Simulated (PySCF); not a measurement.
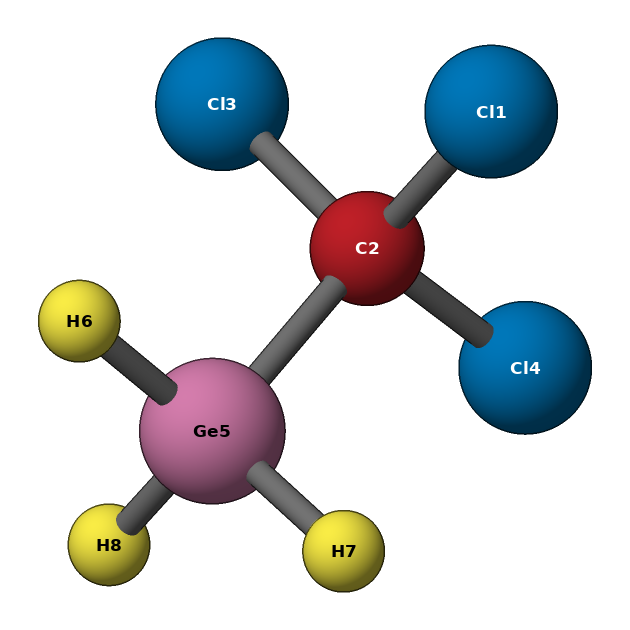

The geometry was computed by an optimisation with PBE0-D3(BJ)/def2-SVP. No frequency run is at hand to confirm it as a minimum. Method: GIAO PBE/pcSseg-2 NMR shielding, non-relativistic, gas phase (PySCF 2.14.0). Principal shieldings σ11 ≤ σ22 ≤ σ33, span Ω = σ33 − σ11, skew κ = 3(σiso − σ22)/Ω.

Give the shielding tensors of the C atoms.

| atom | σ11 | σ22 | σ33 | σiso | Ω | κ |
| --- | --- | --- | --- | --- | --- | --- |
| C2 | 30.5 | 67.7 | 67.7 | 55.3 | 37.2 | −1.00 |

Shieldings and span in ppm.

The PBE/pcSseg-2 NMR shielding run behind this (8 atoms in its input) needed 45 s on one thread (processor not recorded).
